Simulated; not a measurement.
## Single-point calculation of Pt4Se8Cl (part 1 of 2)

Pt4Se8Cl (slab, 13 atoms in the cell), computed with DFT PBE+D3(BJ), scalar-relativistic, plane waves, PAW, PAW set soft_1, spin-polarised.

Figures and captions count atoms from 1; the log counts them from 0 in places.

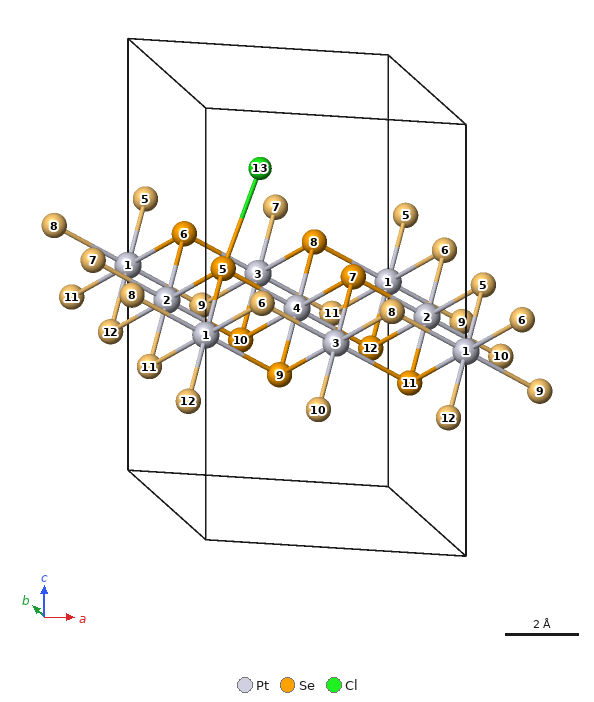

*The structure (ball-and-stick view of the cell of the calculation, with the vacuum cut short, seen slightly off an axis; neighbours outside the cell are drawn fainter; atoms are numbered from 1 in the order of the input). An atom can appear more than once, as a periodic image.*

The input
```yaml
crystal:
  lattice:
    - [7.4125745544, 0.0, 0.0]
    - [-3.7062872772, 6.4194778716, 0.0]
    - [0.0, 0.0, 19.7499255616]
  atoms:
    - { symbol: Pt, position: [0.0, 0.0, 0.2696193849] }
    - { symbol: Pt, position: [0.0, 0.5, 0.2696193849] }
    - { symbol: Pt, position: [0.5, 0.0, 0.2696193849] }
    - { symbol: Pt, position: [0.5, 0.5, 0.2696193849] }
    - { symbol: Se, position: [0.1666666667, 0.3333333333, 0.3367063608] }
    - { symbol: Se, position: [0.1666666667, 0.8333333333, 0.3367063608] }
    - { symbol: Se, position: [0.6666666667, 0.3333333333, 0.3367063608] }
    - { symbol: Se, position: [0.6666666667, 0.8333333333, 0.3367063608] }
    - { symbol: Se, position: [0.3333333333, 0.1666666667, 0.2025324089] }
    - { symbol: Se, position: [0.3333333333, 0.6666666667, 0.2025324089] }
    - { symbol: Se, position: [0.8333333333, 0.1666666667, 0.2025324089] }
    - { symbol: Se, position: [0.8333333333, 0.6666666667, 0.2025324089] }
    - { symbol: Cl, position: [0.3333333333, 0.4166666667, 0.478479047], spin: 1.0 }
basis:
  ecutwfc: 420
kpoints:
  mp_grid: { grid: [6, 6, 1] }
hamiltonian:
  xc: pbe
  pseudopotentials: { kind: paw, paw: { folder: soft_1 } }
  dispersion: d3bj
scf:
  occupations: { method: gaussian, width: 0.05 }
output:
  forces: true
  eigenvalues: true
  populations: true
  write_density: true
  write_potential: true
  elf: true
  volumetric_format: npy
magnetization:
  spin_polarized: true
efield:
  axis: 3
  dipole_correction: true
  ramp_width: 0.04
```

Launch command:
```bash
dft run input.yaml --threads 4 --pin off --max-ram 12288MiB --backend cpu --events-out ev --progress --plain --runs-dir out
```

Log
```
Engine: dft, x86_64-unknown-linux-gnu
Pseudopotentials: kind: paw
Pseudopotential: Pt, paw, valence charge 18, recommended cutoff 420 eV (normal), [file]
Pseudopotential: Se, paw, valence charge 16, recommended cutoff 420 eV (normal), [file]
Pseudopotential: Cl, paw, valence charge 7, recommended cutoff 420 eV (normal), [file]
Functional definition: PBE
  parameter kappa = 0.804
  parameter beta = 0.06672455060314922
  exchange = pbe_x(kappa = kappa, mu = beta*pi^2/3)
  correlation = pbe_c(beta = beta)
Crystal: 13 atoms, lattice volume = 939.797 Å³
Basis set: ecut = 420 eV, 18487 PW (Γ), exchange–correlation on 100×100×270 points (8 copies of the dense FFT grid, shifted against one another)
Bands: 125, of which v1, the nominal top of the filled ones, is band 104 counted from 1 (103 counted from 0)
Symmetry: 2 space group operations
k-points: 13 of 36 (time reversal used)
Non-local potential: Pt, projectors of the file, l = 0: 3, l = 1: 2, l = 2: 2, l = 3: 1
Non-local potential: Se, projectors of the file, l = 0: 2, l = 1: 2, l = 2: 3, l = 3: 1
Non-local potential: Cl, projectors of the file, l = 0: 2, l = 1: 2, l = 2: 1
PAW form: soft (Blöchl's): semilocal exchange-correlation on the pseudo side does not see the compensation charge
PAW one-centre angular grid: Pt, 590 points (default); XC on 64 Gauss nodes
PAW one-centre angular grid: Se, 590 points (default); XC on 64 Gauss nodes
PAW one-centre angular grid: Cl, 110 points (default); XC on 64 Gauss nodes
Initial density: superposition of atomic densities (neutral atoms: chi_scale 0, normalization atom)
Starting moments: Σ|m| = 1 μB on 1 of 13 sites
Initial wavefunctions: pseudopotential atomic-orbital guess
Functional: x = pbe(κ = 0.804, μ = 0.2195149727645171), c = pbe(β = 0.06672455060314922)
SCF iter   1: F=—  HF=-94942.301217 eV  |F-HF|=—  |Δ(HF+E_count)|=         —  Δρ=2.31e-2 (↑2.11e-2 ↓2.31e-2)  dr2=2.50e1  dr2_m=2.02e-1  M=0.230 μB ∫|m|=0.262 μB  β_m=0.39  ethr=3.10e-3  p=-0.000 e·Å  D=-1.29e-5 V/Å  ΔV_dip=0.00 eV  dr2_dipole=8.93e-1  V_vac-E_F(+/−)=5.56/5.56 eV  ⟨swp⟩=7.0  Hψ=12723  notcnv=0  defer=9
Mixer restart at iter 1: flushing history
efield: sawtooth ramp at fractional position 0.8205 (placed from the atoms, in the widest stretch of the axis that holds none; the zero of the levels goes with the place), width 0.0400; the density the first Hamiltonian is built on has a dipole p = -0.000 e·Å; the dipole correction subtracts the counter field D = -1.29e-5 V/Å, which shifts the + side's vacuum level by +0.00 eV against the − side's; the planar-averaged density in the ramp window peaks in size at 8.8e-6 e/Å³
preconditioner: auto → LDOS  [metal: Δε(μ)=0.004 eV  Ē_g=9.284 eV  σ=0.050 eV  W_gap=0.05  n_scr=162 (ndim 8)  ℏωp=11.8 eV  f_vac=0.664  D(μ)=14.79/eV (n_scr^D=64)]
spin=Collinear: LDOS preconditioning applied to the charge; magnetization (m = ρ↑ − ρ↓) channel mixes plain (no charge-response kernel on spin).
SCF iter   2: F=—  HF=-94940.541721 eV  |F-HF|=—  |Δ(HF+E_count)|=    1.76e0  Δρ=1.52e-2 (↑1.39e-2 ↓1.52e-2)  dr2=1.27e1  dr2_m=7.38e-2  M=0.281 μB ∫|m|=0.303 μB  β_m=0.54  ethr=3.10e-3  p=-0.063 e·Å  D=-1.21e-2 V/Å  ΔV_dip=0.24 eV  dr2_dipole=6.03e-1  V_vac-E_F(+/−)=5.81/5.57 eV  ⟨swp⟩=2.0  Hψ=4116  notcnv=0  defer=338
density mixer auto → msr1: a metal under ldos (density of states about μ 0.92 of a free-electron gas's, 162 screened modes)
SCF iter   3: F=—  HF=-94939.007656 eV  |F-HF|=—  |Δ(HF+E_count)|=    1.53e0  Δρ=5.35e-3 (↑5.35e-3 ↓4.90e-3)  dr2=1.58e0  dr2_m=1.77e-2  M=0.673 μB ∫|m|=0.682 μB  β_m=0.67  ethr=3.10e-3  p=-0.261 e·Å  D=-5.02e-2 V/Å  ΔV_dip=0.99 eV  dr2_dipole=1.43e-1  V_vac-E_F(+/−)=6.46/5.47 eV  ⟨swp⟩=2.0  Hψ=4488  notcnv=0  defer=338
SCF iter   4: F=—  HF=-94938.865944 eV  |F-HF|=—  |Δ(HF+E_count)|=   1.42e-1  Δρ=2.77e-3 (↑2.77e-3 ↓2.58e-3)  dr2=1.35e-1  dr2_m=2.53e-2  M=0.991 μB ∫|m|=1.019 μB  β_m=0.80  ethr=7.64e-4  p=-0.414 e·Å  D=-7.97e-2 V/Å  ΔV_dip=1.57 eV  dr2_dipole=8.92e-3  V_vac-E_F(+/−)=7.04/5.47 eV  ⟨swp⟩=2.0  Hψ=3925  notcnv=0  defer=338
SCF iter   5: F=—  HF=-94938.879487 eV  |F-HF|=—  |Δ(HF+E_count)|=         —  Δρ=9.69e-4 (↑8.62e-4 ↓9.69e-4)  dr2=4.87e-2  dr2_m=1.26e-3  M=1.000 μB ∫|m|=1.058 μB  β_m=0.80  ethr=6.51e-5  p=-0.475 e·Å  D=-9.14e-2 V/Å  ΔV_dip=1.81 eV  dr2_dipole=5.82e-5  V_vac-E_F(+/−)=7.21/5.40 eV  ⟨swp⟩=2.7  Hψ=5159  notcnv=0  defer=338
SCF iter   6: F=—  HF=-94938.878429 eV  |F-HF|=—  |Δ(HF+E_count)|=   1.06e-3  Δρ=6.08e-4 (↑6.08e-4 ↓6.05e-4)  dr2=3.38e-2  dr2_m=8.53e-5  M=1.000 μB ∫|m|=1.061 μB  β_m=0.62  ethr=2.35e-5  p=-0.476 e·Å  D=-9.16e-2 V/Å  ΔV_dip=1.81 eV  dr2_dipole=5.42e-6  V_vac-E_F(+/−)=7.21/5.40 eV  ⟨swp⟩=2.5  Hψ=6070  notcnv=0  defer=338
SCF iter   7: F=—  HF=-94938.872049 eV  |F-HF|=—  |Δ(HF+E_count)|=   6.38e-3  Δρ=2.33e-4 (↑2.20e-4 ↓2.33e-4)  dr2=3.48e-3  dr2_m=4.74e-5  M=1.000 μB ∫|m|=1.062 μB  β_m=0.68  ethr=1.63e-5  p=-0.478 e·Å  D=-9.21e-2 V/Å  ΔV_dip=1.82 eV  dr2_dipole=2.25e-5  V_vac-E_F(+/−)=7.22/5.40 eV  ⟨swp⟩=2.0  Hψ=4462  notcnv=0  defer=338
SCF iter   8: F=—  HF=-94938.871274 eV  |F-HF|=—  |Δ(HF+E_count)|=   7.76e-4  Δρ=8.37e-5 (↑7.06e-5 ↓8.37e-5)  dr2=3.71e-4  dr2_m=2.17e-5  M=1.000 μB ∫|m|=1.063 μB  β_m=0.68  ethr=1.68e-6  p=-0.479 e·Å  D=-9.22e-2 V/Å  ΔV_dip=1.82 eV  dr2_dipole=1.98e-6  V_vac-E_F(+/−)=7.22/5.40 eV  ⟨swp⟩=2.0  Hψ=4283  notcnv=0  defer=338
SCF iter   9: F=—  HF=-94938.871220 eV  |F-HF|=—  |Δ(HF+E_count)|=   5.35e-5  Δρ=3.16e-5 (↑2.74e-5 ↓3.16e-5)  dr2=3.97e-5  dr2_m=3.73e-6  M=1.000 μB ∫|m|=1.063 μB  β_m=0.65  ethr=1.79e-7  p=-0.479 e·Å  D=-9.22e-2 V/Å  ΔV_dip=1.82 eV  dr2_dipole=2.04e-6  V_vac-E_F(+/−)=7.22/5.40 eV  ⟨swp⟩=2.1  Hψ=4401  notcnv=0  defer=338
SCF iter  10: F=—  HF=-94938.871218 eV  |F-HF|=—  |Δ(HF+E_count)|=   2.62e-6  Δρ=1.13e-5 (↑9.51e-6 ↓1.13e-5)  dr2=6.38e-6  dr2_m=4.68e-7  M=1.000 μB ∫|m|=1.064 μB  β_m=0.63  ethr=1.92e-8  p=-0.478 e·Å  D=-9.21e-2 V/Å  ΔV_dip=1.82 eV  dr2_dipole=6.41e-7  V_vac-E_F(+/−)=7.22/5.40 eV  ⟨swp⟩=2.3  Hψ=4513  notcnv=0  defer=338
SCF iter  11: F=—  HF=-94938.871217 eV  |F-HF|=—  |Δ(HF+E_count)|=   5.12e-7  Δρ=4.46e-6 (↑3.60e-6 ↓4.46e-6)  dr2=6.11e-7  dr2_m=5.98e-8  M=1.000 μB ∫|m|=1.064 μB  β_m=0.64  ethr=3.08e-9  p=-0.478 e·Å  D=-9.20e-2 V/Å  ΔV_dip=1.82 eV  dr2_dipole=1.00e-13  V_vac-E_F(+/−)=7.22/5.40 eV  ⟨swp⟩=2.0  Hψ=4365  notcnv=0  defer=338
SCF iter  12: F=—  HF=-94938.871218 eV  |F-HF|=—  |Δ(HF+E_count)|=   3.49e-7  Δρ=1.74e-6 (↑1.42e-6 ↓1.74e-6)  dr2=4.26e-8  dr2_m=1.41e-8  M=1.000 μB ∫|m|=1.064 μB  β_m=0.66  ethr=2.95e-10  p=-0.478 e·Å  D=-9.20e-2 V/Å  ΔV_dip=1.82 eV  dr2_dipole=1.10e-9  V_vac-E_F(+/−)=7.22/5.40 eV  ⟨swp⟩=3.0  Hψ=4688  notcnv=0  defer=338
SCF iter  13: F=—  HF=-94938.871218 eV  |F-HF|=—  |Δ(HF+E_count)|=   7.57e-8  Δρ=9.96e-7 (↑6.64e-7 ↓9.96e-7)  dr2=1.76e-8  dr2_m=3.83e-9  M=1.000 μB ∫|m|=1.064 μB  β_m=0.65  ethr=2.06e-11  p=-0.478 e·Å  D=-9.20e-2 V/Å  ΔV_dip=1.82 eV  dr2_dipole=1.99e-11  V_vac-E_F(+/−)=7.22/5.40 eV  ⟨swp⟩=3.1  Hψ=5875  notcnv=0  defer=338
SCF iter  14: F=—  HF=-94938.871218 eV  |F-HF|=—  |Δ(HF+E_count)|=   2.04e-8  Δρ=5.45e-7 (↑2.73e-7 ↓5.45e-7)  dr2=4.07e-9  dr2_m=1.05e-9  M=1.000 μB ∫|m|=1.064 μB  β_m=0.70  ethr=8.48e-12  p=-0.478 e·Å  D=-9.20e-2 V/Å  ΔV_dip=1.82 eV  dr2_dipole=1.43e-10  V_vac-E_F(+/−)=7.22/5.40 eV  ⟨swp⟩=20.6  Hψ=26840  notcnv=0
SCF iter  15: F=-94938.871218 eV  HF=-94938.871218 eV  |F-HF|=1.14e-9  |Δ(HF+E_count)|=   6.42e-9  Δρ=2.57e-7 (↑1.36e-7 ↓2.57e-7)  dr2=9.40e-10  dr2_m=2.44e-10  M=1.000 μB ∫|m|=1.064 μB  ethr=1.97e-12  p=-0.478 e·Å  D=-9.20e-2 V/Å  ΔV_dip=1.82 eV  dr2_dipole=5.42e-11  V_vac-E_F(+/−)=7.22/5.40 eV  ⟨swp⟩=10.9  Hψ=17924  notcnv=0
SCF 1 converged in 15 iterations: F = -94938.871218 eV  dr2 = 9.40e-10
  greatest PAW one-centre occupation: 1.000 electrons in one spin orbital (limit 2), on the Pt atom at site 1 (counted from 0), in its partial waves of l = 0
```

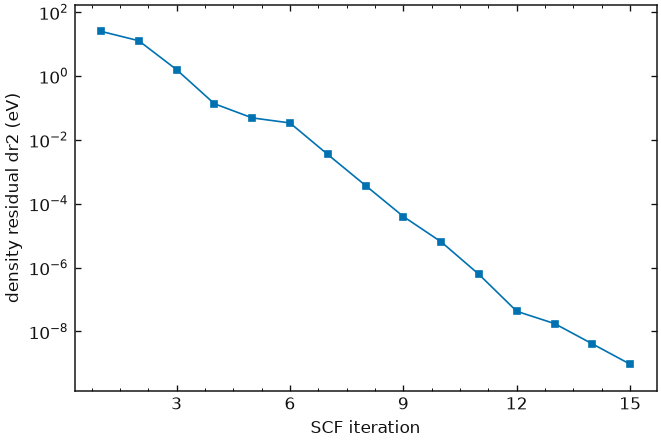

*Convergence of the self-consistent field: density residual dr2 against the SCF iteration.*

The residual falls at every step.

```
WARN: The output density's exchange-correlation potential varies sharply where the density is thin. Do not read a vacuum level from v_tot or v_xc, or from such a field of the output density. On a cell that repeats whose density bears no net charge and no dipole along the vacuum's axis use v_es (v_loc + v_h of the components); under efield.dipole_correction with no amplitude use v_es + v_field, which holds any external_charges[].barrier, or the levels of the report's work_function block, which leave it out; under a non-zero efield.amplitude the vacuum is tilted and has no level; on a cell that repeats and bears such a dipole with no correction it is tilted too, and efield.dipole_correction with no amplitude gives each side of its ramp a level where efield: is served; in a cell that repeats whose density bears a net charge (total_charge, or a fill off its count) it is curved and has none; of a slab under crystal.periodic whose density bears no net charge use v_es, which has a level on each side, short of where the two are joined; of another it falls or rises all the way out and has none; of a slab beside external_charges read slab_vacuum_level instead, which it has where they leave it neutral. The grid or the basis barely resolves most such structure, and the values can differ between equally converged runs; as a rule a tighter scf.convergence.dr2_threshold does not remove it. Where the density itself ripples (under the LDA too) a higher basis.ecutwfc lessens it. The files hold the spikes' plane waves up to the density's cutoff. Files: v_tot_of_output_density and the like, and their columns of v_z.tsv (output.write_potential); v_xc_of_output_density and the like, and their columns of v_comp_z.tsv (output.write_potential_components). Measured: with its Gaussian average of σ = 0.25 Å subtracted twice, the exchange-correlation potential is over 0.1 eV at 556 of the grid points where the equally averaged density (valence and model cores) is under 1e-3 e/Å³, and 0.409 eV at the most among them, at an averaged density of 8.3e-4 e/Å³. The input density's (outcome.potential() and, of a run that writes arrays, v_tot and v_xc) is over 0.1 eV, so measured, at 502 points of its own thin density, 0.409 eV at the most. See output.write_potential in the manual, Limitations
SCF converged after 15 iterations
Magnetization: 0.9999 μB (104.0000 up, 103.0000 down)
Absolute magnetization: 1.0613 μB (∫|ρ↑−ρ↓|, with the PAW one-centre terms)
Spin contamination: 0.0039 ħ² per cell (⟨S²⟩ above its minimum at these occupations)
Per-site moments (μB) at R_I (Å): [(0.0229777188803656, 1.0381881338460783), (0.022977718880365598, 1.0381881338460783), (0.007159386074429205, 1.0381881338460783), (0.011898710029333919, 1.038188133846078), (0.09049817572721826, 1.038188133846078), (0.031801997934422836, 1.0381881338460783), (0.017042468982421587, 1.0381881338460783), (0.017042468982421625, 1.0381881338460783), (0.007219033757840059, 1.0381881342749633), (0.007219033757839942, 1.0381881342749635), (0.008006218228698804, 1.0381881342749637), (0.08139806597969555, 1.0381881342749637), (0.47318789459453603, 1.2364486254722749)]
Free energy (F): -94938.871218 eV
Harris-Foulkes:  -94938.871218 eV  (|F-HF|=1.14e-9)
Internal energy: -94938.871211 eV  (E = F + TS)
E sigma→0 (E₀):  -94938.871214 eV
Entropy (-TS):   -0.000007 eV (-0.001 meV/atom)
Fermi energy:    -1.386265 eV
Dipole field:    D = -0.091984 V/Å  (p = -0.477734 e·Å, saw-weighted, corrected)
Work function:   Φ+ = 7.2202 eV   Φ− = 5.4035 eV
Levels:          The Fermi level and band energies are counted from a zero that moves with the ramp; work functions are not
--- Per-component energies (eV) ---
  E_band       = -6626.950655
  E_kinetic    = 3414.638145
  E_local      = -187979.388379  (includes V_loc(G=0)·N_el)
  E_nonlocal   = -1985.953514
  E_hartree    = 92325.491447
  E_xc         = -1713.760413
  E_vxc        = -1919.728609  (∫ρ·V_xc dr)
  E_paw        = -55637.145566  (= ΣΔE_a)
  E_vpaw       = -2783.551324  (= ΣTr[D̂ρ^β])
  E_aug_tail   = 0.001701  (compensation charges beyond the density's cutoff)
  E_efield     = 0.021972  (sawtooth field / dipole correction)
  E_vefield    = -23.957093  (∫n·V_field dr)
  E_ewald      = 56640.982817
  E_disp       = -3.759421  (pairwise vdW)
  E_smearing   = -0.000007  (= −TS)
  E_closure    = -0.000000  (closes the sum)
  Σ components = -94938.871218   (vs F -94938.871218, Δ=0.00e0)
--- Forces (eV/Å), atoms counted from 1 ---
  atom   1  Pt     0.05041375    -0.18367724     0.17754926
  atom   2  Pt    -0.13386228     0.13549821     0.17754926
  atom   3  Pt    -0.00181131    -0.00104576     0.06930760
  atom   4  Pt     0.04885099     0.02820413     0.16356290
  atom   5  Se     0.29754275     0.17178639     0.28789020
  atom   6  Se    -0.01992099    -0.01150139    -0.00336157
  atom   7  Se    -0.04351729     0.03158386     0.05509537
  atom   8  Se     0.00559378    -0.05347901     0.05509537
  atom   9  Se     0.02168295     0.00601923    -0.05409624
  atom  10  Se     0.01605428     0.01576837    -0.05409624
  atom  11  Se    -0.00077139    -0.00044536     0.00664017
  atom  12  Se    -0.04692947    -0.02709474    -0.04299945
  atom  13  Cl    -0.19332870    -0.11161838    -0.83811894
  max |Σ_I F_I| component: 1.77e-5 eV/Å
--- Band table (eV; the first three rows and the last of 26) ---
```

The PBE+D3(BJ) single point behind this (13 atoms in its input) took 2.3 min (wall time) on 4 threads of Intel Xeon Platinum 8375C (Ice Lake), with a peak memory of 3.8 GiB. The host was shared, so the time is rough. The program was a development build.
